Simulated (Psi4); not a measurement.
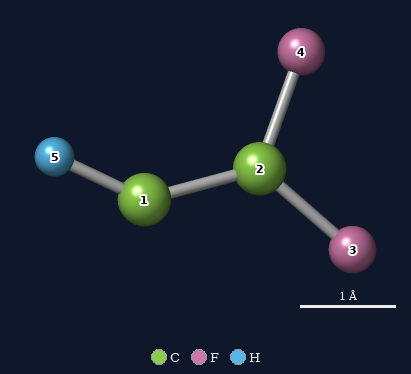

Fig. 1: The input geometry (ball-and-stick view, seen at an oblique angle; atoms are numbered from 1 in the order of the input).

**C$_{2}$HF$_{2}$: molecular dynamics (part 1 of 2)**

- system: C$_{2}$HF$_{2}$, multiplicity 2, SMILES [CH]=C(F)F
- method: wB97X-D/6-31+G*, UKS (Psi4 1.11)

The geometry comes from this level: PBE0-D4/def2-TZVP.

## The input (run_ase.py)
```python
import numpy as np
from ase.calculators.psi4 import Psi4
from ase.io import read
from ase import units
from ase.md.velocitydistribution import MaxwellBoltzmannDistribution, Stationary
from ase.md.verlet import VelocityVerlet

a = read('c2hf2.xyz')
calc = Psi4(atoms=a, method='wb97x-d', basis='6-31+G*', memory='1600MB', num_threads=1, charge=0, multiplicity=2, label='calc', reference='uks')
a.calc = calc

MaxwellBoltzmannDistribution(a, temperature_K=300.0, rng=np.random.default_rng(403))
Stationary(a)
dyn = VelocityVerlet(a, 1.0 * units.fs)
def show():
    ep, ek = a.get_potential_energy(), a.get_kinetic_energy()
    print(f'step {dyn.nsteps:3d}  Epot {ep:14.6f}  Ekin {ek:9.6f}  Etot {ep + ek:14.6f} eV  T {a.get_temperature():7.1f} K')
dyn.attach(show)
dyn.run(40)
```

## File c2hf2.xyz
```
5
C2HF2
C     -0.028200     0.912700    -0.014900
C      0.163600    -0.366100     0.124600
F      1.043800    -0.911700     0.932500
F     -0.492600    -1.313200    -0.520300
H     -0.636600     1.604500    -0.563400
```

Launched with:
```bash
python run_ase.py
```

## The program's output
```
gradient() will perform analytic gradient computation.

   => Loading Basis Set <=

    Name: 6-31+G*
    Role: ORBITAL
    Keyword: BASIS

   => WB97X-D: Empirical Dispersion <=

    Chai and Head-Gordon Dispersion Correction

        s6 =       1.000000

         ---------------------------------------------------------
                                   SCF
                              UKS Reference
                        1 Threads,   1525 MiB Core
         ---------------------------------------------------------

  ==> Geometry <==

    Molecular point group: c1
    Full point group: C1

    Geometry (in Angstrom), charge = 0, multiplicity = 2:

       Center              X                  Y                   Z               Mass
    ------------   -----------------  -----------------  -----------------  -----------------
         C            0.043087522736     1.486248291362    -0.084525916160    12.000000000000
         C            0.037640535799     0.182299690486    -0.022455067858    12.000000000000
         F            0.636849622935    -0.536286949325     0.907793876209    18.998403162730
         F           -0.660825015680    -0.635421883946    -0.808190019743    18.998403162730
         H           -0.509257568175     2.220644407589    -0.603817521934     1.007825032230

  Running in c1 symmetry.

  Rotational constants: A =      0.38555  B =      0.36522  C =      0.18773 [cm^-1]
  Rotational constants: A =  11558.42846  B =  10949.13970  C =   5628.14340 [MHz]
  Nuclear repulsion =  109.578477788871652

  Charge       = 0
  Multiplicity = 2
  Electrons    = 31
  Nalpha       = 16
  Nbeta        = 15

  ==> Algorithm <==

  SCF Algorithm Type is DF.
  DIIS enabled.
  MOM disabled.
  Fractional occupation disabled.
  Guess Type is SAD.
  Energy threshold   = 1.00e-08
  Density threshold  = 1.00e-08
  Integral threshold = 1.00e-12

  ==> Primary Basis <==

  Basis Set: 6-31+G*
    Blend: 6-31+G*
    Number of shells: 34
    Number of basis functions: 78
    Number of Cartesian functions: 78
    Spherical Harmonics?: false
    Max angular momentum: 2

  ==> DFT Potential <==

   => LibXC <=

    Version 7.1.2

   => Composite Functional: WB97X-D <=

    wB97X-D Hyb-GGA Exchange-Correlation Functional

    Deriv               =              1
    GGA                 =           TRUE
    Meta                =          FALSE

    Exchange Hybrid     =           TRUE
    MP2 Hybrid          =          FALSE

   => Exchange-Correlation Functionals <=

    1.0000   wB97X-D range-separated functional

   => Exact (HF) Exchange <=

    0.7780            HF,LR [omega = 0.2000]
    0.2220               HF

   => LibXC Density Thresholds  <==

    XC_HYB_GGA_XC_WB97X_D:  1.00E-14

   => Molecular Quadrature <=

    Radial Scheme          =       TREUTLER
    Pruning Scheme         =           NONE
    Nuclear Scheme         =       TREUTLER

    Blocking Scheme        =         OCTREE
    BS radius alpha        =              1
    Pruning alpha          =              1
    Radial Points          =             75
    Spherical Points       =            302
    Total Points           =         110138
    Total Blocks           =            883
    Max Points             =            256
    Max Functions          =             78
    Weights Tolerance      =       1.00E-15

   => Loading Basis Set <=

    Name: (6-31+G* AUX)
    Role: JKFIT
    Keyword: DF_BASIS_SCF

  ==> Integral Setup <==

  DFHelper Memory: AOs need 0.061 GiB; user supplied 0.893 GiB.
  SCF_SUBTYPE=INCORE selected. In-core MEM_DF algorithm will be used.
  Using in-core AOs.

  ==> MemDFJK: Density-Fitted J/K Matrices <==

    J tasked:                   Yes
    K tasked:                   Yes
    wK tasked:                  Yes
    Omega:                2.000E-01
    Memory [MiB]:               914
    Algorithm:                 Core
    Schwarz Cutoff:           1E-12
    Mask sparsity (%):       0.0986
    Fitting Condition:        1E-10

   => Auxiliary Basis Set <=

  Basis Set: (6-31+G* AUX)
    Blend: HEAVY-AUG-CC-PVDZ-JKFIT
    Number of shells: 121
    Number of basis functions: 429
    Number of Cartesian functions: 429
    Spherical Harmonics?: false
    Max angular momentum: 3

  Cached 100.0% of DFT collocation blocks in 0.225 [GiB].

  Minimum eigenvalue in the overlap matrix is 1.5118085087E-04.
  Reciprocal condition number of the overlap matrix is 1.7519528105E-05.
    Using symmetric orthogonalization.

  ==> Pre-Iterations <==

  SCF Guess: Superposition of Atomic Densities via on-the-fly atomic UHF (no occupation information).

   -------------------------
    Irrep   Nso     Nmo
   -------------------------
     A         78      78
   -------------------------
    Total      78      78
   -------------------------

  ==> Iterations <==

                           Total Energy        Delta E     RMS |[F,P]|

   @DF-UKS iter SAD:  -275.71424907751191   -2.75714e+02   0.00000e+00
   @DF-UKS iter   1:  -276.20516579574712   -4.90917e-01   5.68125e-03 ADIIS/DIIS
   @DF-UKS iter   2:  -276.24666245770982   -4.14967e-02   4.42157e-03 ADIIS/DIIS
   @DF-UKS iter   3:  -276.29386950099598   -4.72070e-02   8.12458e-04 ADIIS/DIIS
   @DF-UKS iter   4:  -276.29595610930363   -2.08661e-03   1.95042e-04 ADIIS/DIIS
   @DF-UKS iter   5:  -276.29626268665299   -3.06577e-04   7.07857e-05 DIIS
   @DF-UKS iter   6:  -276.29633411843145   -7.14318e-05   5.11254e-05 DIIS
   @DF-UKS iter   7:  -276.29636846231091   -3.43439e-05   3.23268e-05 DIIS
   @DF-UKS iter   8:  -276.29639805654193   -2.95942e-05   1.37560e-05 DIIS
   @DF-UKS iter   9:  -276.29640606029886   -8.00376e-06   5.14984e-06 DIIS
   @DF-UKS iter  10:  -276.29640642274734   -3.62448e-07   3.02119e-06 DIIS
   @DF-UKS iter  11:  -276.29640655159056   -1.28843e-07   1.19446e-06 DIIS
   @DF-UKS iter  12:  -276.29640661157225   -5.99817e-08   7.93276e-07 DIIS
   @DF-UKS iter  13:  -276.29640665230346   -4.07312e-08   3.96215e-07 DIIS
   @DF-UKS iter  14:  -276.29640666372734   -1.14239e-08   9.55897e-08 DIIS
   @DF-UKS iter  15:  -276.29640666404987   -3.22530e-10   5.50877e-08 DIIS
   @DF-UKS iter  16:  -276.29640666406164   -1.17666e-11   1.70061e-08 DIIS
   @DF-UKS iter  17:  -276.29640666406448   -2.84217e-12   5.36138e-09 DIIS
  Energy and wave function converged.

  ==> Post-Iterations <==

   Electrons on quadrature grid:
      Nalpha   =   15.9999977224 ; deviation = -2.278e-06
      Nbeta    =   14.9999966247 ; deviation = -3.375e-06
      Ntotal   =   30.9999943471 ; deviation = -5.653e-06

   @Spin Contamination Metric:   1.288333395E-02
   @S^2 Expected:                7.500000000E-01
   @S^2 Observed:                7.628833339E-01
   @S   Expected:                5.000000000E-01
   @S   Observed:                5.000000000E-01

    Orbital Energies [Eh]
    ---------------------

    Alpha Occupied:

       1A    -24.893459     2A    -24.892569     3A    -10.493986
       4A    -10.356829     5A     -1.414369     6A     -1.351731
       7A     -0.910058     8A     -0.750959     9A     -0.689282
      10A     -0.641906    11A     -0.630749    12A     -0.555666
      13A     -0.552276    14A     -0.533826    15A     -0.389815
      16A     -0.376155

    Alpha Virtual:

      17A      0.065763    18A      0.075004    19A      0.091962
      20A      0.114825    21A      0.122002    22A      0.129141
      23A      0.145656    24A      0.160316    25A      0.203689
      26A      0.237979    27A      0.269553    28A      0.317945
      29A      0.331680    30A      0.344075    31A      0.391378
      32A      0.398884    33A      0.405167    34A      0.420524
      35A      0.430360    36A      0.476331    37A      0.530799
      38A      0.727727    39A      0.735212    40A      0.784921
      41A      0.799373    42A      0.833917    43A      0.931040
      44A      1.055801    45A      1.141367    46A      1.203362
      47A      1.377042    48A      1.384210    49A      1.595323
      50A      1.605226    51A      1.666445    52A      1.672485
      53A      1.708839    54A      1.716122    55A      1.730218
      56A      1.773516    57A      1.817156    58A      1.859233
      59A      1.868035    60A      1.898155    61A      1.916828
      62A      2.028241    63A      2.107701    64A      2.132270
      65A      2.154876    66A      2.182709    67A      2.261752
      68A      2.553708    69A      2.600458    70A      2.674178
      71A      2.857312    72A      3.138342    73A      3.221187
      74A      3.326808    75A      4.227119    76A      4.610003
      77A      5.382561    78A      5.717107

    Beta Occupied:

       1A    -24.892221     2A    -24.891991     3A    -10.495245
       4A    -10.343747     5A     -1.412687     6A     -1.349147
       7A     -0.884639     8A     -0.741584     9A     -0.681764
      10A     -0.633761    11A     -0.624771    12A     -0.553444
      13A     -0.546027    14A     -0.530514    15A     -0.360271

    Beta Virtual:

      16A     -0.063744    17A      0.070151    18A      0.078053
      19A      0.095875    20A      0.124584    21A      0.127840
      22A      0.142558    23A      0.150247    24A      0.168499
      25A      0.208509    26A      0.253654    27A      0.276364
      28A      0.319292    29A      0.332197    30A      0.345389
      31A      0.394218    32A      0.402877    33A      0.409889
      34A      0.422355    35A      0.433215    36A      0.479469
      37A      0.548829    38A      0.738564    39A      0.754600
      40A      0.800245    41A      0.808545    42A      0.859515
      43A      0.940763    44A      1.059438    45A      1.155766
      46A      1.214126    47A      1.378416    48A      1.393215
      49A      1.603460    50A      1.608374    51A      1.672002
      52A      1.679671    53A      1.715720    54A      1.720609
      55A      1.759718    56A      1.816467    57A      1.827888
      58A      1.866972    59A      1.875526    60A      1.915304
      61A      1.917175    62A      2.047249    63A      2.111707
      64A      2.138183    65A      2.162732    66A      2.185797
      67A      2.273149    68A      2.577394    69A      2.603510
      70A      2.680528    71A      2.880247    72A      3.144826
      73A      3.221716    74A      3.333270    75A      4.278609
      76A      4.617322    77A      5.382895    78A      5.717292

    Final Occupation by Irrep:
              A
    DOCC [    15 ]
    SOCC [     1 ]
    NA   [    16 ]
    NB   [    15 ]

  @DF-UKS Final Energy:  -276.29640666406448

   => Energetics <=

    Nuclear Repulsion Energy =            109.5784777888716519
    One-Electron Energy =                -598.0147337312716900
    Two-Electron Energy =                 234.6312437265602000
    DFT Exchange-Correlation Energy =     -22.4908907058616414
    Empirical Dispersion Energy =          -0.0005037423629597
    VV10 Nonlocal Energy =                  0.0000000000000000
    Total Energy =                       -276.2964066640644774

  UHF NO Occupations:
  HONO-2 :   14  A 1.9992839
  HONO-1 :   15  A 1.9946105
  HONO-0 :   16  A 1.0000000
  LUNO+0 :   17  A 0.0053895
  LUNO+1 :   18  A 0.0007161
  LUNO+2 :   19  A 0.0002283
  LUNO+3 :   20  A 0.0000980

Computation Completed

Properties will be evaluated at   0.000000,   0.000000,   0.000000 [a0]

Properties computed using the SCF density matrix

 Multipole Moments:

 ------------------------------------------------------------------------------------
     Multipole            Electronic (a.u.)      Nuclear  (a.u.)        Total (a.u.)
 ------------------------------------------------------------------------------------

 L = 1.  Multiply by 2.5417464519 to convert [e a0] to [Debye]
 Dipole X            :          0.2584909           -0.4547961           -0.1963052
 Dipole Y            :         -2.6945457            3.1871229            0.4925772
 Dipole Z            :          0.4724581           -0.6600222           -0.1875642
 Magnitude           :                                                    0.5624485

 ------------------------------------------------------------------------------------

	total time  =          6 seconds =       0.10 minutes

         ------------------------------------------------------------
                                   SCF GRAD
         ------------------------------------------------------------

  ==> Geometry <==

    Molecular point group: c1
    Full point group: C1

    Geometry (in Angstrom), charge = 0, multiplicity = 2:

       Center              X                  Y                   Z               Mass
    ------------   -----------------  -----------------  -----------------  -----------------
         C            0.043087522736     1.486248291362    -0.084525916160    12.000000000000
         C            0.037640535799     0.182299690486    -0.022455067858    12.000000000000
         F            0.636849622935    -0.536286949325     0.907793876209    18.998403162730
         F           -0.660825015680    -0.635421883946    -0.808190019743    18.998403162730
         H           -0.509257568175     2.220644407589    -0.603817521934     1.007825032230

  Nuclear repulsion =  109.578477788871652

  ==> Basis Set <==

  Basis Set: 6-31+G*
    Blend: 6-31+G*
    Number of shells: 34
    Number of basis functions: 78
    Number of Cartesian functions: 78
    Spherical Harmonics?: false
    Max angular momentum: 2

  ==> DFJKGrad: Density-Fitted SCF Gradients <==

    Gradient:                    1
    J tasked:                  Yes
    K tasked:                  Yes
    wK tasked:                 Yes
    Omega:               2.000E-01
    Integrals threads:           1
    Memory [MiB]:             1144
    Schwarz Cutoff:          1E-12
    Fitting Condition:       1E-10

   => Auxiliary Basis Set <=

  Basis Set: (6-31+G* AUX)
    Blend: HEAVY-AUG-CC-PVDZ-JKFIT
    Number of shells: 121
    Number of basis functions: 429
    Number of Cartesian functions: 429
    Spherical Harmonics?: false
    Max angular momentum: 3

  ==> DFT Potential <==

   => LibXC <=

    Version 7.1.2

   => Composite Functional: WB97X-D <=

    wB97X-D Hyb-GGA Exchange-Correlation Functional

    Deriv               =              1
    GGA                 =           TRUE
    Meta                =          FALSE

    Exchange Hybrid     =           TRUE
    MP2 Hybrid          =          FALSE

   => Exchange-Correlation Functionals <=

    1.0000   wB97X-D range-separated functional

   => Exact (HF) Exchange <=

    0.7780            HF,LR [omega = 0.2000]
    0.2220               HF

   => LibXC Density Thresholds  <==

    XC_HYB_GGA_XC_WB97X_D:  1.00E-14

   => Molecular Quadrature <=

    Radial Scheme          =       TREUTLER
    Pruning Scheme         =           NONE
    Nuclear Scheme         =       TREUTLER

    Blocking Scheme        =         OCTREE
    BS radius alpha        =              1
    Pruning alpha          =              1
    Radial Points          =             75
    Spherical Points       =            302
    Total Points           =         110138
    Total Blocks           =            883
    Max Points             =            256
    Max Functions          =             78
    Weights Tolerance      =       1.00E-15

  -Total Gradient:
     Atom            X                  Y                   Z
    ------   -----------------  -----------------  -----------------
       1       -0.004211665300     0.012242040598    -0.005518196167
       2        0.008679874247     0.002856441581    -0.007724964566
       3       -0.007430186779     0.001076836003     0.000041859676
       4       -0.001618656387    -0.002638550460     0.003430007789
       5        0.004360818237    -0.013763914414     0.009995125468

	total time  =          0 seconds =       0.00 minutes
```

## Standard output
```
step   0  Epot   -7518.446936  Ekin  0.190090  Etot   -7518.256847 eV  T   294.1 K
step   1  Epot   -7518.439940  Ekin  0.183901  Etot   -7518.256039 eV  T   284.5 K
step   2  Epot   -7518.430060  Ekin  0.174827  Etot   -7518.255233 eV  T   270.5 K
step   3  Epot   -7518.427319  Ekin  0.171681  Etot   -7518.255638 eV  T   265.6 K
step   4  Epot   -7518.426249  Ekin  0.169883  Etot   -7518.256366 eV  T   262.9 K
step   5  Epot   -7518.417210  Ekin  0.161013  Etot   -7518.256197 eV  T   249.1 K
step   6  Epot   -7518.403193  Ekin  0.147719  Etot   -7518.255473 eV  T   228.6 K
step   7  Epot   -7518.395304  Ekin  0.140113  Etot   -7518.255191 eV  T   216.8 K
step   8  Epot   -7518.398131  Ekin  0.142408  Etot   -7518.255723 eV  T   220.3 K
step   9  Epot   -7518.404102  Ekin  0.147629  Etot   -7518.256473 eV  T   228.4 K
step  10  Epot   -7518.402435  Ekin  0.146009  Etot   -7518.256426 eV  T   225.9 K
step  11  Epot   -7518.393857  Ekin  0.138324  Etot   -7518.255533 eV  T   214.0 K
step  12  Epot   -7518.390538  Ekin  0.135347  Etot   -7518.255190 eV  T   209.4 K
step  13  Epot   -7518.396458  Ekin  0.140514  Etot   -7518.255945 eV  T   217.4 K
step  14  Epot   -7518.400464  Ekin  0.144039  Etot   -7518.256425 eV  T   222.9 K
step  15  Epot   -7518.394896  Ekin  0.138946  Etot   -7518.255950 eV  T   215.0 K
step  16  Epot   -7518.386167  Ekin  0.130913  Etot   -7518.255255 eV  T   202.6 K
step  17  Epot   -7518.384568  Ekin  0.129414  Etot   -7518.255154 eV  T   200.2 K
step  18  Epot   -7518.391566  Ekin  0.135845  Etot   -7518.255720 eV  T   210.2 K
step  19  Epot   -7518.398656  Ekin  0.142418  Etot   -7518.256239 eV  T   220.4 K
step  20  Epot   -7518.398539  Ekin  0.142679  Etot   -7518.255861 eV  T   220.8 K
step  21  Epot   -7518.396780  Ekin  0.141763  Etot   -7518.255016 eV  T   219.3 K
step  22  Epot   -7518.404876  Ekin  0.149782  Etot   -7518.255094 eV  T   231.8 K
step  23  Epot   -7518.421071  Ekin  0.165119  Etot   -7518.255952 eV  T   255.5 K
step  24  Epot   -7518.432215  Ekin  0.176033  Etot   -7518.256182 eV  T   272.4 K
step  25  Epot   -7518.433439  Ekin  0.177899  Etot   -7518.255540 eV  T   275.3 K
step  26  Epot   -7518.432416  Ekin  0.177529  Etot   -7518.254886 eV  T   274.7 K
step  27  Epot   -7518.436641  Ekin  0.181768  Etot   -7518.254872 eV  T   281.2 K
step  28  Epot   -7518.443273  Ekin  0.187911  Etot   -7518.255362 eV  T   290.7 K
step  29  Epot   -7518.442058  Ekin  0.186527  Etot   -7518.255531 eV  T   288.6 K
step  30  Epot   -7518.428809  Ekin  0.174025  Etot   -7518.254784 eV  T   269.3 K
step  31  Epot   -7518.413714  Ekin  0.159715  Etot   -7518.253999 eV  T   247.1 K
step  32  Epot   -7518.408289  Ekin  0.153940  Etot   -7518.254349 eV  T   238.2 K
step  33  Epot   -7518.408640  Ekin  0.153522  Etot   -7518.255118 eV  T   237.5 K
step  34  Epot   -7518.404453  Ekin  0.149366  Etot   -7518.255087 eV  T   231.1 K
step  35  Epot   -7518.396300  Ekin  0.141841  Etot   -7518.254459 eV  T   219.5 K
step  36  Epot   -7518.393538  Ekin  0.139397  Etot   -7518.254142 eV  T   215.7 K
step  37  Epot   -7518.400852  Ekin  0.146288  Etot   -7518.254565 eV  T   226.3 K
step  38  Epot   -7518.411629  Ekin  0.156324  Etot   -7518.255306 eV  T   241.9 K
step  39  Epot   -7518.414658  Ekin  0.159224  Etot   -7518.255433 eV  T   246.4 K
step  40  Epot   -7518.408179  Ekin  0.153520  Etot   -7518.254659 eV  T   237.5 K
```

Timing: the Psi4 run behind this (5 atoms in its input) took 4.4 min on one thread of Intel Xeon 6975P-C (Granite Rapids). The host was shared with other jobs.
